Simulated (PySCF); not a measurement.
**Cl₂: geometry relaxation**

- system: Cl₂, SMILES ClCl
- method: PBE0-D3(BJ)/def2-SVP geometry optimisation, gas phase (PySCF 2.14.0)

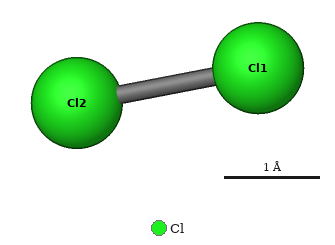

*The input geometry (ball-and-stick view, seen at a tilt; atoms are numbered from 1 in the order of the input).*

Bond lengths as drawn: Cl–Cl 2.02 Å.

Key numbers

- outcome: converged
- total energy: −919.763044 hartree
- dipole moment: 0.00 D
- point group: D*h
- hardware: 1 CPU thread, shared host
- wall time: 3.6 s
- peak memory: 0.26 GiB

Input
```
{"job": {"xc": "PBE0", "basis": "def2-SVP", "d3": "d3bj", "grid": 1, "kind": "geom"}, "charge": 0, "multiplicity": 1}
Cl     1.009659    -0.003028    -0.002678
Cl    -1.006902     0.004296    -0.011471
```

The first line tells a small driver script what to run in PySCF; the rest is the geometry in Å.

Launched with:
```bash
OMP_NUM_THREADS=1 python <driver script> task.json out
```

Log
```
step   0  E = -919.76301667  max force = 0.003248
step   1  E = -919.76304391  max force = 0.000306
step   2  E = -919.76304413  max force = 0.000133
optimisation converged
```

Trajectory as extended XYZ (Å, eV, eV/Å), 3 frames, from step=0 to step=2
```
2
Properties=species:S:1:pos:R:3:forces:R:3 step=0 energy=-25028.02649
Cl    1.0097   -0.0030   -0.0027    0.1670  -0.0007   0.0008
Cl   -1.0069    0.0043   -0.0115   -0.1670   0.0007  -0.0008
2
Properties=species:S:1:pos:R:3:forces:R:3 step=1 energy=-25028.02724
Cl    1.0135   -0.0031   -0.0023   -0.0157   0.0000  -0.0001
Cl   -1.0131    0.0049   -0.0118    0.0157   0.0000   0.0001
2
Properties=species:S:1:pos:R:3:forces:R:3 step=2 energy=-25028.02724
Cl    1.0132   -0.0031   -0.0022   -0.0068   0.0000   0.0000
Cl   -1.0128    0.0049   -0.0118    0.0068   0.0000   0.0000
```

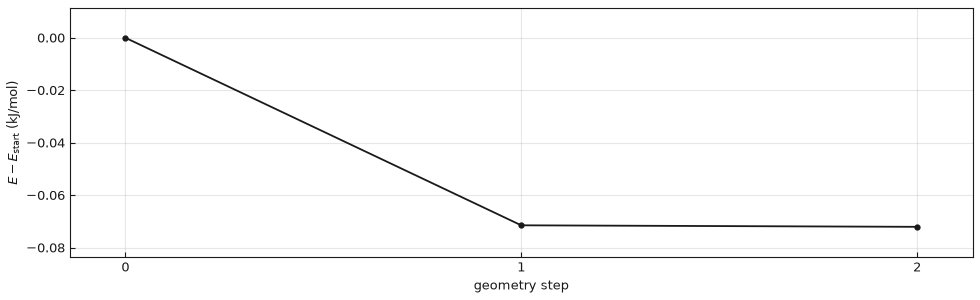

*Progress of the relaxation, step by step (steps are counted from 0).*

The largest moves after the best rigid fit, 0.005 Å, are those of Cl1 and Cl2. Distances before and after: Cl1–Cl2 2.017 → 2.026 Å. After 2 geometry steps the energy has fallen by 0.07 kJ/mol. The largest force component goes from 0.17 to 0.0068 eV/Å. (Atoms are counted from 1 in the order of the input.)
